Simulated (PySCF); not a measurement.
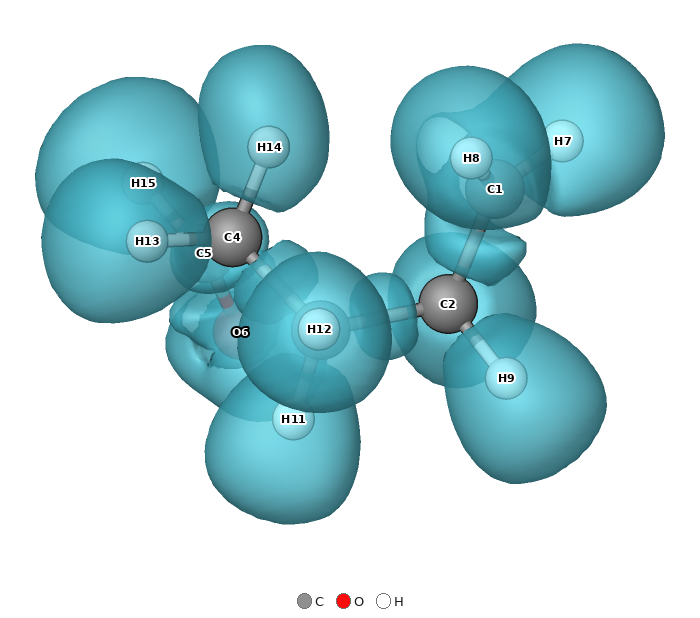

The picture shows: C5H9O (doublet). Isosurface of the electron localisation function at 0.75 (cyan), seen at a tilt. Core shells and regions of very low density are left out.

Geometry: GFN2-xTB.

Level of theory: UKS B3LYP, pcH-1 on C H O, non-relativistic, mean-field spin-orbit, GIAO in PySCF.

```xyz
15

C    -1.8494    0.3409    0.7109
C    -0.8126   -0.7042    0.7176
C    -0.0368   -0.7771   -0.6019
C     0.7390    0.5144   -0.8514
C     1.9541    0.6539    0.0161
O     2.3596   -0.1536    0.8032
H    -2.1744    0.7954    1.6258
H    -2.3899    0.5621   -0.1898
H    -1.2704   -1.6922    0.8930
H    -0.1171   -0.5428    1.5450
H     0.6655   -1.6112   -0.5651
H    -0.7332   -0.9472   -1.4251
H     1.0785    0.5762   -1.8895
H     0.0930    1.3795   -0.6703
H     2.4896    1.6138   -0.1405
```

Where are the electrons localised?

The ELF exceeds this value in three regions between bonded C–C atoms (shared pairs), seven regions around hydrogen nuclei, one region on O in which the atom's valence shell and bonds are merged and one joined region spread over several atoms (C, H), in which their bonds and any lone pairs are merged. Profiles from the grid: C–O (1.20 Å): the ELF peaks at about 0.85 between the atoms (a multiple bond). C–C (1.47 Å): the ELF peaks at about 0.95 between the atoms; localised, covalent bonding.

The PySCF run behind this (15 atoms in its input) took 43 s on one thread of Arm Neoverse V1, with a peak memory of 0.95 GiB. The host was shared with other jobs, which can slow a run.
